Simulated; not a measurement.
# GeSe (model cell, started as NiAs type): following an unstable mode, part 3 of 3

Which phase does GeSe (model cell, started as NiAs type) fall into along its unstable mode, and how much energy does it gain?

DFT PBEsol, scalar-relativistic, plane waves, PAW; PAW set soft_1.

So far. Step 5 (Energy along the mode, all amplitudes (two of the runs …): The lowest of the steps tried is at 0.14 Å, 9.59 meV/atom below the parent; the bottom of the well need not coincide with a step. Step 7 (The new phase in its own primitive cell): The largest force component left is 0.30 meV/Å and the pressure is -0.001 GPa, within the tolerances set. The cell now holds 23.37 Å³/atom. The relaxed cell has a = 3.759, c = 7.640 Å (conventional setting).

The structure was built from a prototype and need not be the compound's stable phase.

## 8. Modes of the new phase, k-mesh 15×15×6

A relaxed structure may still be a saddle point, so its zone-centre modes are computed. No field response is asked, since the mesh shows no gap.

File input.yaml:

```yaml
crystal:
  lattice:
    - [3.7590914645, 0.0, 0.0]
    - [-1.8795457322, 3.2554687034, 0.0]
    - [0.0, 0.0, 7.6396214007]
  atoms:
    - { symbol: Ge, position: [0.0, 0.0, 0.0320016941] }
    - { symbol: Ge, position: [0.0, 0.0, 0.5320016941] }
    - { symbol: Se, position: [0.3333333333, 0.6666666667, 0.2196292287] }
    - { symbol: Se, position: [0.6666666667, 0.3333333333, 0.7196292287] }
kpoints:
  mp_grid: { grid: [15, 15, 6] }
hamiltonian:
  xc: pbesol
  pseudopotentials: { kind: paw, paw: { folder: soft_1 }, xc_functional: pbe }
scf:
  occupations: { method: methfessel_paxton, width: 0.2 }
output:
  eigenvalues: true
phonons:
  method: dfpt
```

Started as:

```console
dft run input.yaml --threads 4 --pin off --max-ram 10240MiB --backend cpu --events-out ev --progress --plain --runs-dir out
```

Numbers of over 12 decimals in the logs are rounded to 6 here.

The program printed:

```text
[...]
Crystal: 4 atoms, lattice volume = 93.491 Å³
Basis set: ecut = 420 eV, 1813 PW (Γ), exchange–correlation on 54×54×108 points (8 copies of the dense FFT grid, shifted against one another)
Bands: 36, of which v1, the nominal top of the filled ones, is band 30 counted from 1 (29 counted from 0)
Symmetry: 12 space group operations
k-points: 368 of 1350 (irreducible under 2 space group operations, time reversal used)
[...]
SCF iter   1: F=—  HF=-19356.713620 eV  |F-HF|=—  |Δ(HF+E_count)|=         —  Δρ=3.49e-2  dr2=1.55e0  ethr=3.10e-3  ⟨swp⟩=5.6  Hψ=45293  notcnv=0
[...]
SCF iter  14: F=-19356.209418 eV  HF=-19356.209418 eV  |F-HF|=3.64e-12  |Δ(HF+E_count)|=  7.28e-12  S|Δr|=    0.00e0  Δρ=3.21e-8  dr2=1.08e-12  ethr=1.00e-12  ⟨swp⟩=10.0  Hψ=61675  notcnv=0
SCF 1 converged in 14 iterations: F = -19356.209418 eV  dr2 = 1.08e-12
[...]
DFPT response loops at Γ: preconditioner auto → Kerker (q_TF=auto, 2.534 Å⁻¹) (partly filled bands, converged f_vac=0.019); β = 1.00, the filter's whole step (`scf.mixing.beta` (0.50) is not read by the response loops under this deck's `scf.mixing.preconditioner`; to damp them name `kerker` or `kerker_dos`, under which they read `scf.mixing.beta`, and type it under 1.00, their step now; both keys bind the ground state too); Broyden in place of MSR1
SCF converged after 14 iterations
[...]
Free energy (F): -19356.209418 eV
[...]
Internal energy: -19356.209764 eV  (E = F + TS)
E sigma→0 (E₀):  -19356.209505 eV
Entropy (-TS):   0.000346 eV (0.086 meV/atom)
Fermi energy:    8.836062 eV
[...]
--- Band table (eV; the first three rows and the last of 368) ---
  k-point 0: bands = [... 26 lower, 6.7166, 6.9092, 6.9092, 8.7450, 10.1559, 11.0883, 11.2790, 11.2790, ... 2 higher]
  k-point 1: bands = [... 26 lower, 6.7299, 6.8969, 6.8969, 8.5078, 10.3246, 11.0914, 11.2798, 11.2798, ... 2 higher]
  k-point 2: bands = [... 26 lower, 6.7661, 6.8626, 6.8626, 7.9679, 10.6423, 11.0589, 11.2933, 11.2933, ... 2 higher]
  k-point 367: bands = [... 26 lower, 4.3678, 5.3045, 6.0564, 7.4190, 9.9535, 10.5860, 11.1415, 11.9865, ... 2 higher]
--- Phonons (Γ-DFPT): 4 representative perturbations + reference, on 368 of 1350 k-points (Σ response iterations 13) ---
  k mesh reduced under 2 symmetry operations, with k and −k counted as one. Each operation leaves every solved perturbation unchanged. A smaller set is not used because it would not reduce the number of displacements times k-points to solve
  ASR residual: 8.695e-5 → 0.000e0 eV/Å²; symmetrization residual: 1.329e-4 eV/Å²
  ASR residual per site (eV/Å²): 8.70e-5 8.70e-5 1.15e-5 1.15e-5
[...]
non-analytic LO–TO correction: not included (Born effective charges unavailable; polar crystals: no LO–TO splitting at Γ)
```

It took 3.3 min on 4 threads of Arm Neoverse V1, shared host; peak memory 3.8 GiB; 13 min of CPU time.

This step gave:

- sum-rule residual before enforcement: 8.70e-5 eV/Å²
- point group: 6mm
- highest optical mode at the zone centre (no LO-TO term): 236.5 cm⁻¹
- lowest optical zone-centre mode: 51.49 cm⁻¹

Patterns of degenerate modes are one choice out of their space. The modes at Γ (shares of kinetic energy by element, %):

| mode | frequency (cm⁻¹) | symmetry | Ge % | Se % |
| --- | --- | --- | --- | --- |
| 1 | 0.0 | acoustic | 48 | 52 |
| 2 | 0.0 | acoustic | 48 | 52 |
| 3 | 0.0 | acoustic | 48 | 52 |
| 4 | 51.5 | E2 | 54 | 46 |
| 5 | 51.5 | E2 | 54 | 46 |
| 6 | 91.7 | B1 | 37 | 63 |
| 7 | 157.8 | E1 | 52 | 48 |
| 8 | 157.8 | E1 | 52 | 48 |
| 9 | 161.0 | E2 | 46 | 54 |
| 10 | 161.0 | E2 | 46 | 54 |
| 11 | 199.4 | A1 | 52 | 48 |
| 12 | 236.5 | B1 | 63 | 37 |

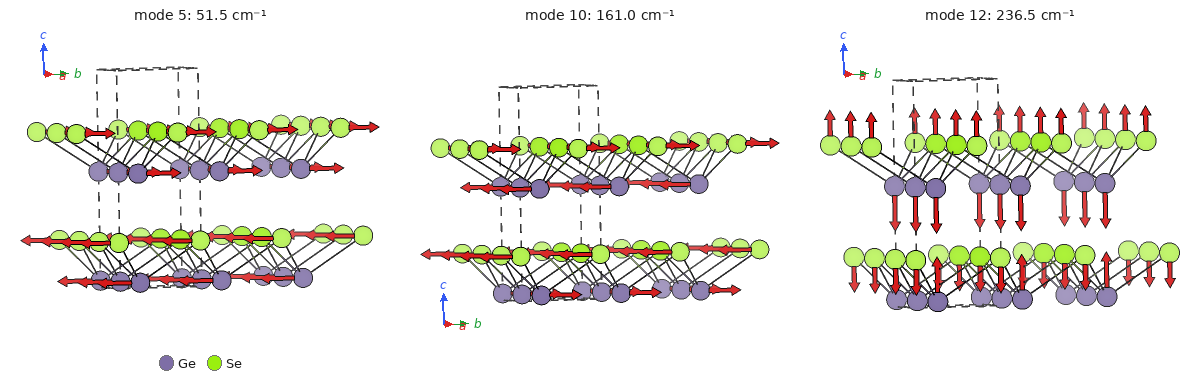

Displacement patterns of modes 5, 10 and 12 at Γ; arrows are exaggerated. 2×2×1 cells are drawn. Some periodic images of atoms are drawn too.

Before it was imposed, the acoustic sum rule was missed by 8.7e-5 eV/Å². Small misses are needed for a sound result but don't prove that mesh and cutoff are converged. The lowest optical mode is real, 51.5 cm⁻¹.

## 9. What came out

| Item | Value |
| --- | --- |
| unstable mode of the parent | q = (0, 0, 0), 90i cm⁻¹ |
| depth at the lowest point sampled | 9.59 meV/atom |
| largest atomic shift at that point | 0.14 Å |
| space group reached (within 0.01 Å) | P6_3mc |
| energy gained over the parent (first relaxation, on the mesh of the frozen mode) | 28.7 meV/atom |
| volume per atom, phase reached | 23.4 Å³ |
| lowest optical zone-centre mode, phase reached | 51.5 cm⁻¹ |
| highest optical mode at the zone centre (no LO-TO term), phase reached | 237 cm⁻¹ |

In words: Along this mode the structure falls into P6_3mc, 28.7 meV/atom below the parent. At the parent's cell the well is 9.59 meV/atom deep on the steps tried, with its lowest point at a shift of 0.14 Å. Relaxing atoms and cell changes the gain by +19.07 meV/atom against the lowest step (energies at zero smearing). Most of the total comes from this relaxation. The new phase has no imaginary mode at the zone centre of its cell; other wavevectors were not checked. Of the 2 patterns followed to their end from this parent, this one reaches the lowest energy. Each path keeps the symmetry of its pattern, so a lower phase may lie along a pattern not tried. Where the functional closes the gap at Γ, the partly filled states at that one point of a Γ-centred mesh soften the zone-centre modes by up to a few per cent. With no gap, or one that is small against the smearing, the frequencies hang on the k mesh and the smearing, most of all near Kohn anomalies. A semilocal functional can close a gap that the real compound would have, so the metallic treatment may be an artefact of the level. The PAW files were made for PBE and serve the other functionals too. The starting cell was built on a prototype and not taken from a measurement, so the phase need not exist.

[Logs are printed without paths, hosts, clocks, repeated set-up lines and the standing remarks that a program may print on its own settings, such as how far it seeks lower states.]

[Hosts, paths, dates, database ids (printed as entryN), source tags and the programs' standing remarks are cut or masked in the printed files.]
